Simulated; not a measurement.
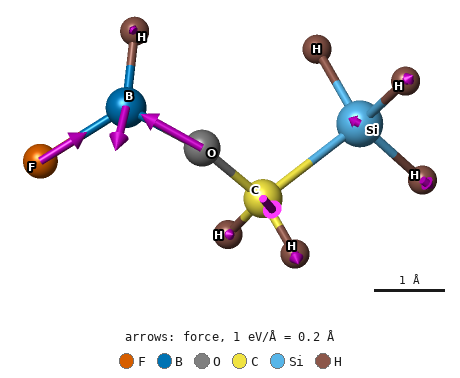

Starting geometry of CH6BFOSi (coarse preliminary run) with the computed forces as purple arrows. Style: ball-and-stick. Shown at a tilt.

The start comes from a force field.

Computed with RKS PBE-D4/def2-SVP. (force threshold 0.03 eV/Å; at most 200 steps)

What follows when this structure is relaxed?

It isn't relaxed: the largest force vector, on the O atom, is 5.08 eV/Å. The final displacements have little in common with the starting forces (cosine between the two patterns 0.21). Over 17 accepted moves (18 points after the start) the energy falls by 123.5 kJ/mol. Largest force component: 4.2 eV/Å at the start, 0.018 eV/Å at the end. The line search rejected the trial step at point 10 of the run, counted from 0. An H atom moves most after the best rigid fit: 1.54 Å. By element the largest moves are H 1.54 Å, F 1.15 Å, O 0.29 Å, B 0.18 Å, Si 0.15 Å, C 0.08 Å. Some distances before and after: B–F 1.464 → 1.343 Å, B–O 1.462 → 1.353 Å, C–O 1.353 → 1.437 Å, H–Si 1.445 → 1.505 Å. Bond angles that change, for instance: B–O–C 114.8° → 122.7°, O–C–H 113.0° → 107.7°, C–Si–H 106.2° → 110.0°. Among other motions, groups turn about B–O by about 90°.

The run behind this (11 atoms in its input) took 28 s of wall time on 4 threads of Arm Neoverse V1. Launch command: `dft run in.yaml --threads 4 --pin off --events-out ev --progress --plain --max-ram 10444MiB`. The host was shared, and the program was a development build.
